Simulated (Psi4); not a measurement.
# SiCNCl2 (SMILES N#C[Si](Cl)Cl) at UM06-L/def2-SVP

What is the vertical doublet–quartet gap of SiCNCl2 at UM06-L/def2-SVP? 

Program for the calculation: Psi4 1.11.

3 further runs of the same task are left out: 3 that didn't finish. Runs told in other sessions of the task aren't counted.

## 1. Starting point

SiCNCl2: 5 atoms, total charge 0, spin state doublet. As SMILES, `N#C[Si](Cl)Cl`. The coordinates come from a PBE0-D4/def2-TZVP relaxation.

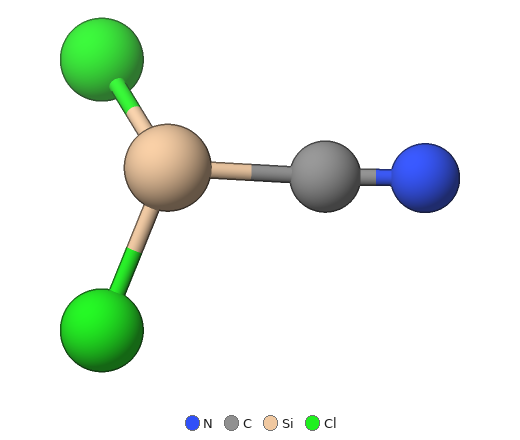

The structure, seen from a chosen angle (nitrogen blue, carbon grey, silicon light orange, chlorine green).

## 2. Energy and gradient at UM06-L/def2-SVP

Input file ccl2nsi.json:

```json
{
  "schema_name": "qcschema_input",
  "schema_version": 1,
  "molecule": {
    "schema_name": "qcschema_molecule",
    "schema_version": 2,
    "symbols": ["N", "C", "Si", "Cl", "Cl"],
    "geometry": [2.27069491, -2.49689513, 2.82230597, 1.28463582, -1.34359527, 1.25780171, -0.03741658, 0.34411913, -1.47360843, -3.69044615, -0.75078819, -1.8857577, 0.26664036, 4.10788665, -0.79897621],
    "molecular_charge": 0,
    "molecular_multiplicity": 2,
    "fix_symmetry": "c1",
    "fix_com": true,
    "fix_orientation": true
  },
  "driver": "gradient",
  "model": {
    "method": "m06-l",
    "basis": "def2-SVP"
  },
  "keywords": {
    "reference": "uks",
    "puream": true,
    "e_convergence": 1e-09,
    "d_convergence": 1e-08,
    "scf_type": "pk",
    "dft_radial_points": 99,
    "dft_spherical_points": 590,
    "maxiter": 100,
    "scf_properties": ["QUADRUPOLE", "WIBERG_LOWDIN_INDICES", "MAYER_INDICES"]
  }
}
```

Started as:

```sh
$ psi4 --qcschema ccl2nsi.json -n 1 --memory 2200MB
```

stdout:

```text
Psi4 1.11 release

gradient() will perform analytic gradient computation.

   => Loading Basis Set <=

    Name: DEF2-SVP
    Role: ORBITAL
    Keyword: BASIS

         ---------------------------------------------------------
                                   SCF
                              UKS Reference
                        1 Threads,   2098 MiB Core
         ---------------------------------------------------------

  ==> Geometry <==

    Molecular point group: c1
    Full point group: C1

    Geometry (in Bohr), charge = 0, multiplicity = 2:

       Center              X                  Y                   Z               Mass
    ------------   -----------------  -----------------  -----------------  -----------------
         N            2.270694910000    -2.496895130000     2.822305970000    14.003074004430
         C            1.284635820000    -1.343595270000     1.257801710000    12.000000000000
         SI          -0.037416580000     0.344119130000    -1.473608430000    27.976926534650
         CL          -3.690446150000    -0.750788190000    -1.885757700000    34.968852682000
         CL           0.266640360000     4.107886650000    -0.798976210000    34.968852682000

  Running in c1 symmetry.

  Rotational constants: A =      0.08059  B =      0.06518  C =      0.03784 [cm^-1]
  Rotational constants: A =   2415.90706  B =   1953.96436  C =   1134.36058 [MHz]
  Nuclear repulsion =  295.386725426403871

  Charge       = 0
  Multiplicity = 2
  Electrons    = 61
  Nalpha       = 31
  Nbeta        = 30

  ==> Algorithm <==

  SCF Algorithm Type is PK.
  DIIS enabled.
  MOM disabled.
  Fractional occupation disabled.
  Guess Type is SAD.
  Energy threshold   = 1.00e-09
  Density threshold  = 1.00e-08
  Integral threshold = 1.00e-12

  ==> Primary Basis <==

  Basis Set: DEF2-SVP
    Blend: DEF2-SVP
    Number of shells: 36
    Number of basis functions: 82
    Number of Cartesian functions: 87
    Spherical Harmonics?: true
    Max angular momentum: 2

  ==> DFT Potential <==

   => LibXC <=

    Version 7.1.2

   => Composite Functional: M06-L <=

    M06-L Meta-GGA XC Functional

    Deriv               =              1
    GGA                 =           TRUE
    Meta                =           TRUE

    Exchange Hybrid     =          FALSE
    MP2 Hybrid          =          FALSE

   => Exchange Functionals <=

    1.0000   XC_MGGA_X_M06_L

   => Correlation Functionals <=

    1.0000   XC_MGGA_C_M06_L

   => LibXC Density Thresholds  <==

    XC_MGGA_C_M06_L:  1.00E-12
    XC_MGGA_X_M06_L:  1.00E-15

   => Molecular Quadrature <=

    Radial Scheme          =       TREUTLER
    Pruning Scheme         =           NONE
    Nuclear Scheme         =       TREUTLER

    Blocking Scheme        =         OCTREE
    BS radius alpha        =              1
    Pruning alpha          =              1
    Radial Points          =             99
    Spherical Points       =            590
    Total Points           =         273262
    Total Blocks           =           2068
    Max Points             =            256
    Max Functions          =             75
    Weights Tolerance      =       1.00E-15

  ==> Integral Setup <==

  Using in-core PK algorithm.
   Calculation information:
      Number of atoms:                   5
      Number of AO shells:              36
      Number of primitives:             78
      Number of atomic orbitals:        87
      Number of basis functions:        82

      Integral cutoff                 1.00e-12
      Number of threads:                 1

  Performing in-core PK
  Using 11583812 doubles for integral storage.
  We computed 176262 shell quartets total.
  Whereas there are 222111 unique shell quartets.

  ==> DiskJK: Disk-Based J/K Matrices <==

    J tasked:                  Yes
    K tasked:                   No
    wK tasked:                  No
    Memory [MiB]:              420
    Schwarz Cutoff:          1E-12

  Cached 100.0% of DFT collocation blocks in 1.126 [GiB].

  Minimum eigenvalue in the overlap matrix is 4.0829369614E-03.
  Reciprocal condition number of the overlap matrix is 1.0492221255E-03.
    Using symmetric orthogonalization.

  ==> Pre-Iterations <==

  SCF Guess: Superposition of Atomic Densities via on-the-fly atomic UHF (no occupation information).

   -------------------------
    Irrep   Nso     Nmo
   -------------------------
     A         82      82
   -------------------------
    Total      82      82
   -------------------------

  ==> Iterations <==

                        Total Energy        Delta E     RMS |[F,P]|

   @UKS iter SAD: -1302.02373966549112   -1.30202e+03   0.00000e+00
   @UKS iter   1: -1302.12308550632861   -9.93458e-02   7.02775e-03 DIIS/ADIIS
   @UKS iter   2: -1300.51829195719597    1.60479e+00   1.86891e-02 DIIS/ADIIS
   @UKS iter   3: -1302.25710149425208   -1.73881e+00   4.45386e-03 DIIS/ADIIS
   @UKS iter   4: -1302.29932173380280   -4.22202e-02   3.15058e-03 DIIS/ADIIS
   @UKS iter   5: -1302.32955447836275   -3.02327e-02   4.54584e-04 DIIS/ADIIS
   @UKS iter   6: -1302.33032160126868   -7.67123e-04   1.21837e-04 DIIS/ADIIS
   @UKS iter   7: -1302.33037397206681   -5.23708e-05   6.34169e-05 DIIS
   @UKS iter   8: -1302.33038759060810   -1.36185e-05   3.23544e-05 DIIS
   @UKS iter   9: -1302.33039195265314   -4.36205e-06   7.88399e-06 DIIS
   @UKS iter  10: -1302.33039226200913   -3.09356e-07   2.17755e-06 DIIS
   @UKS iter  11: -1302.33039229523979   -3.32307e-08   8.70969e-07 DIIS
   @UKS iter  12: -1302.33039230581039   -1.05706e-08   4.24299e-07 DIIS
   @UKS iter  13: -1302.33039230983150   -4.02110e-09   1.32074e-07 DIIS
   @UKS iter  14: -1302.33039231007137   -2.39879e-10   6.28214e-08 DIIS
   @UKS iter  15: -1302.33039231010116   -2.97860e-11   2.16515e-08 DIIS
   @UKS iter  16: -1302.33039231010321   -2.04636e-12   1.00274e-08 DIIS
   @UKS iter  17: -1302.33039231010503   -1.81899e-12   4.35817e-09 DIIS
  Energy and wave function converged.

  ==> Post-Iterations <==

   Electrons on quadrature grid:
      Nalpha   =   31.0000006592 ; deviation = 6.592e-07
      Nbeta    =   30.0000006839 ; deviation = 6.839e-07
      Ntotal   =   61.0000013431 ; deviation = 1.343e-06

   @Spin Contamination Metric:   2.703077125E-03
   @S^2 Expected:                7.500000000E-01
   @S^2 Observed:                7.527030771E-01
   @S   Expected:                5.000000000E-01
   @S   Observed:                5.000000000E-01

    Orbital Energies [Eh]
    ---------------------

    Alpha Occupied:

       1A   -101.178645     2A   -101.178578     3A    -65.925566
       4A    -14.214140     5A    -10.107490     6A     -9.448980
       7A     -9.448971     8A     -7.159822     9A     -7.159818
[... 6 lines of this table left out ...]
      28A     -0.337968    29A     -0.333587    30A     -0.328887
      31A     -0.237714

    Alpha Virtual:

      32A     -0.073767    33A     -0.069523    34A      0.027237
      35A      0.029225    36A      0.055435    37A      0.114061
      38A      0.222570    39A      0.268200    40A      0.328329
[... 13 lines of this table left out ...]
      80A      2.870458    81A      2.872340    82A      3.331843

    Beta Occupied:

       1A   -101.177779     2A   -101.177713     3A    -65.922181
       4A    -14.213005     5A    -10.106534     6A     -9.448405
       7A     -9.448396     8A     -7.158530     9A     -7.158526
[... 6 lines of this table left out ...]
      28A     -0.334162    29A     -0.329804    30A     -0.326147

    Beta Virtual:

      31A     -0.170691    32A     -0.064714    33A     -0.054902
      34A      0.031412    35A      0.047557    36A      0.076095
      37A      0.110059    38A      0.220496    39A      0.269179
[... 13 lines of this table left out ...]
      79A      2.653587    80A      2.875227    81A      2.878386
      82A      3.338486

    Final Occupation by Irrep:
              A
    DOCC [    30 ]
    SOCC [     1 ]
    NA   [    31 ]
    NB   [    30 ]

  @UKS Final Energy: -1302.33039231010503

   => Energetics <=

    Nuclear Repulsion Energy =            295.3867254264038706
    One-Electron Energy =               -2384.0287473603993931
    Two-Electron Energy =                 876.0649507472644473
    DFT Exchange-Correlation Energy =     -89.7533211233736807
    Empirical Dispersion Energy =           0.0000000000000000
    VV10 Nonlocal Energy =                  0.0000000000000000
    Total Energy =                      -1302.3303923101050259

  UHF NO Occupations:
  HONO-2 :   29  A 1.9998346
  HONO-1 :   30  A 1.9990714
  HONO-0 :   31  A 1.0000000
  LUNO+0 :   32  A 0.0009286
  LUNO+1 :   33  A 0.0001654
  LUNO+2 :   34  A 0.0001576
  LUNO+3 :   35  A 0.0000405

Computation Completed

Properties will be evaluated at   0.000000,   0.000000,   0.000000 [a0]

Properties computed using the SCF density matrix

 Multipole Moments:

 ------------------------------------------------------------------------------------
     Multipole            Electronic (a.u.)      Nuclear  (a.u.)        Total (a.u.)
 ------------------------------------------------------------------------------------

 L = 1.  Multiply by 2.5417464519 to convert [e a0] to [Debye]
 Dipole X            :         34.8607481          -35.1258513           -0.2651032
 Dipole Y            :        -35.9404457           36.3485041            0.4080584
 Dipole Z            :         38.1091500          -38.9680424           -0.8588924
 Magnitude           :                                                    0.9871614

 L = 2.  Multiply by 1.3450342976 to convert [e a0^2] to [Debye ang]
 Quadrupole XX       :       -315.5959525          278.7520505          -36.8439020
 Quadrupole XY       :        -14.1013567           15.4989662            1.3976094
 Quadrupole XZ       :       -172.2738851          170.0132118           -2.2606733
[... 5 lines of this table left out ...]
 Traceless ZZ        :         99.0501463          -99.1405252           -0.0903789

 ------------------------------------------------------------------------------------

  Mayer Bond Indices:

  Total Bond Index:
  Irrep: 1 Size: 5 x 5

                 1                   2                   3                   4                   5

    1     0.00000000000000     2.92725535010952     0.10188785234447     0.02566708533051     0.02566402774409
    2     2.92725535010952     0.00000000000000     0.87002166282192     0.01581565854390     0.01581783668990
    3     0.10188785234447     0.87002166282192     0.00000000000000     1.13744971671891     1.13743627943193
    4     0.02566708533051     0.01581565854390     1.13744971671891     0.00000000000000     0.04181732393172
    5     0.02566402774409     0.01581783668990     1.13743627943193     0.04181732393172     0.00000000000000

  Alpha Contribution:
  Irrep: 1 Size: 5 x 5

                 1                   2                   3                   4                   5

    1     0.00000000000000     1.46076812615292     0.05391765861968     0.01209899900600     0.01209741023533
    2     1.46076812615292     0.00000000000000     0.41028827508827     0.00682859938391     0.00682980631102
    3     0.05391765861968     0.41028827508827     0.00000000000000     0.51499270013284     0.51498553086350
    4     0.01209899900600     0.00682859938391     0.51499270013284     0.00000000000000     0.01428421812907
    5     0.01209741023533     0.00682980631102     0.51498553086350     0.01428421812907     0.00000000000000

  Beta Contribution:
  Irrep: 1 Size: 5 x 5

                 1                   2                   3                   4                   5

    1     0.00000000000000     1.46648722395660     0.04797019372479     0.01356808632451     0.01356661750877
    2     1.46648722395660     0.00000000000000     0.45973338773365     0.00898705915999     0.00898803037888
    3     0.04797019372479     0.45973338773365     0.00000000000000     0.62245701658607     0.62245074856843
    4     0.01356808632451     0.00898705915999     0.62245701658607     0.00000000000000     0.02753310580265
    5     0.01356661750877     0.00898803037888     0.62245074856843     0.02753310580265     0.00000000000000

  Atomic Valences:

 #  #
 Irrep: 1
      1:    3.080474315528591
      2:    3.828910508165241
      3:    3.246795511317229
      4:    1.220749784525041
      5:    1.220735467797649

  Wiberg Bond Indices using Orthogonal Lowdin Orbitals:

  Total Bond Index:
  Irrep: 1 Size: 5 x 5

                 1                   2                   3                   4                   5

    1     0.00000000000000     3.19861207457517     0.16957555994375     0.02974695456509     0.02974424721044
    2     3.19861207457517     0.00000000000000     1.07641692359584     0.05073850270423     0.05073773503086
    3     0.16957555994375     1.07641692359584     0.00000000000000     1.44093024901866     1.44091162524065
    4     0.02974695456509     0.05073850270423     1.44093024901866     0.00000000000000     0.06798127573059
    5     0.02974424721044     0.05073773503086     1.44091162524065     0.06798127573059     0.00000000000000

  Alpha Contribution:
  Irrep: 1 Size: 5 x 5

                 1                   2                   3                   4                   5

    1     0.00000000000000     1.59548772037058     0.08949297218132     0.01430090855701     0.01429969844986
    2     1.59548772037058     0.00000000000000     0.56155694996559     0.02461106757690     0.02461052477796
    3     0.08949297218132     0.56155694996559     0.00000000000000     0.67931766392930     0.67930764178879
    4     0.01430090855701     0.02461106757690     0.67931766392930     0.00000000000000     0.02883731370323
    5     0.01429969844986     0.02461052477796     0.67930764178879     0.02883731370323     0.00000000000000

  Beta Contribution:
  Irrep: 1 Size: 5 x 5

                 1                   2                   3                   4                   5

    1     0.00000000000000     1.60312435420459     0.08008258776243     0.01544604600809     0.01544454876058
    2     1.60312435420459     0.00000000000000     0.51485997363025     0.02612743512733     0.02612721025290
    3     0.08008258776243     0.51485997363025     0.00000000000000     0.76161258508936     0.76160398345187
    4     0.01544604600809     0.02612743512733     0.76161258508936     0.00000000000000     0.03914396202736
    5     0.01544454876058     0.02612721025290     0.76160398345187     0.03914396202736     0.00000000000000

  Atomic Valences:

 #  #
 Irrep: 1
      1:    3.427678836294463
      2:    4.376505235906103
      3:    4.127834357798916
      4:    1.589396982018578
      5:    1.589374883212538

	total time  =         21 seconds =       0.35 minutes

         ------------------------------------------------------------
                                   SCF GRAD
         ------------------------------------------------------------

  ==> Geometry <==

    Molecular point group: c1
    Full point group: C1

    Geometry (in Bohr), charge = 0, multiplicity = 2:

       Center              X                  Y                   Z               Mass
    ------------   -----------------  -----------------  -----------------  -----------------
         N            2.270694910000    -2.496895130000     2.822305970000    14.003074004430
         C            1.284635820000    -1.343595270000     1.257801710000    12.000000000000
         SI          -0.037416580000     0.344119130000    -1.473608430000    27.976926534650
         CL          -3.690446150000    -0.750788190000    -1.885757700000    34.968852682000
         CL           0.266640360000     4.107886650000    -0.798976210000    34.968852682000

  Nuclear repulsion =  295.386725426403871

  ==> Basis Set <==

  Basis Set: DEF2-SVP
    Blend: DEF2-SVP
    Number of shells: 36
    Number of basis functions: 82
    Number of Cartesian functions: 87
    Spherical Harmonics?: true
    Max angular momentum: 2

  ==> DirectJKGrad: Integral-Direct SCF Gradients <==

    Gradient:                    1
    J tasked:                  Yes
    K tasked:                   No
    wK tasked:                  No
    Integrals threads:           1
    Schwarz Cutoff:          1E-12

  ==> DFT Potential <==

   => LibXC <=

    Version 7.1.2

   => Composite Functional: M06-L <=

    M06-L Meta-GGA XC Functional

    Deriv               =              1
    GGA                 =           TRUE
    Meta                =           TRUE

    Exchange Hybrid     =          FALSE
    MP2 Hybrid          =          FALSE

   => Exchange Functionals <=

    1.0000   XC_MGGA_X_M06_L

   => Correlation Functionals <=

    1.0000   XC_MGGA_C_M06_L

   => LibXC Density Thresholds  <==

    XC_MGGA_C_M06_L:  1.00E-12
    XC_MGGA_X_M06_L:  1.00E-15

   => Molecular Quadrature <=

    Radial Scheme          =       TREUTLER
    Pruning Scheme         =           NONE
    Nuclear Scheme         =       TREUTLER

    Blocking Scheme        =         OCTREE
    BS radius alpha        =              1
    Pruning alpha          =              1
    Radial Points          =             99
    Spherical Points       =            590
    Total Points           =         273262
    Total Blocks           =           2068
    Max Points             =            256
    Max Functions          =             75
    Weights Tolerance      =       1.00E-15

  -Total Gradient:
     Atom            X                  Y                   Z
    ------   -----------------  -----------------  -----------------
       1       -0.015256030006     0.017848452221    -0.024237946796
       2        0.014232167052    -0.016321650667     0.021147681827
       3       -0.006562189319     0.004338071919     0.004465473160
       4        0.007758395152     0.001919875134     0.000447103214
       5       -0.000168718677    -0.007808464864    -0.001729523352

	total time  =          3 seconds =       0.05 minutes

    Psi4 run time: 0:00:24.00
```

The result, in JSON:

```text
{
 "driver": "gradient",
 "model": {
  "method": "m06-l",
  "basis": "def2-SVP"
 },
 "success": true,
 "return_result": [-0.01525603000587622, 0.017848452220621702, -0.02423794679612301, 0.014232167051794087, -0.016321650666970278, 0.021147681826840736, -0.0065621893189664465, 0.004338071919116573, 0.004465473159988964, 0.007758395152349468, 0.0019198751341894665, 0.0004471032140230778, -0.0001687186767842415, -0.007808464863786446, -0.001729523351860579],
 "properties": {
  "calcinfo_nbasis": 82,
  "calcinfo_nmo": 82,
  "calcinfo_nalpha": 31,
  "calcinfo_nbeta": 30,
  "calcinfo_natom": 5,
  "nuclear_repulsion_energy": 295.38672542640387,
  "return_energy": -1302.330392310105,
  "return_gradient": [-0.01525603000587622, 0.017848452220621702, -0.02423794679612301, 0.014232167051794087, -0.016321650666970278, 0.021147681826840736, -0.0065621893189664465, 0.004338071919116573, 0.004465473159988964, 0.007758395152349468, 0.0019198751341894665, 0.0004471032140230778, -0.0001687186767842415, -0.007808464863786446, -0.001729523351860579],
  "scf_one_electron_energy": -2384.0287473603994,
  "scf_two_electron_energy": 876.0649507472644,
  "scf_xc_energy": -89.75332112337368,
  "scf_dipole_moment": [-0.2651032058707443, 0.4080584385652912, -0.8588924342435789],
  "scf_total_energy": -1302.330392310105,
  "scf_total_gradient": [-0.01525603000587622, 0.017848452220621702, -0.02423794679612301, 0.014232167051794087, -0.016321650666970278, 0.021147681826840736, -0.0065621893189664465, 0.004338071919116573, 0.004465473159988964, 0.007758395152349468, 0.0019198751341894665, 0.0004471032140230778, -0.0001687186767842415, -0.007808464863786446, -0.001729523351860579],
  "scf_iterations": 17
 }
}
```

Wall time 25 s (1 thread of AMD EPYC 9R45 (Zen 5), shared host); peak memory 1.5 GiB.

(Continued in part 2 of 2.)
